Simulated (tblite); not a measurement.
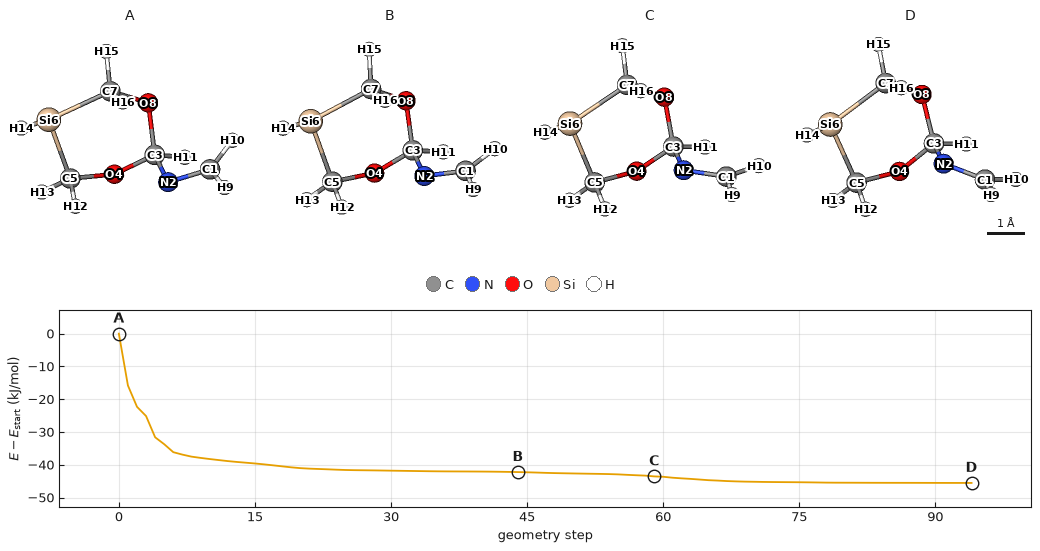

Frames of a relaxation of C₄H₈NO₂Si (multiplicity 2), marked on the history of the run. The picture is a ball-and-stick view, seen at a tilt.

Method: tblite, GFN2-xTB geometry optimisation, gas phase. 

**Describe the path.**

H10 moves most after the best rigid fit: 1.13 Å. By element the largest moves are H 1.13 Å, N 0.54 Å, C 0.32 Å, O 0.30 Å, Si 0.16 Å. Among the contacts that change: C3–O4 1.446 → 1.389 Å, C1–N2 1.295 → 1.249 Å, C5–Si6 1.882 → 1.914 Å, Si6–C7 1.891 → 1.914 Å. Among the angles between lasting bonds that change: C1–N2–C3 112.8° → 120.1°, Si6–C7–O8 116.0° → 109.9°, Si6–C5–H13 108.5° → 114.5°. Among other motions, torsion angles change about N2–C3 by about 50°. After 94 geometry steps the energy has fallen by 45.5 kJ/mol. Cost: 0.57 s on 1 thread of Arm Neoverse V2 (shared host). From step 0 to 44: H9 moves most (0.32 Å), energy −42.2 kJ/mol. From step 44 to 59: H10 moves most (0.51 Å), energy −1.32 kJ/mol. From step 59 to 94: H10 moves most (0.41 Å), energy −2.00 kJ/mol.
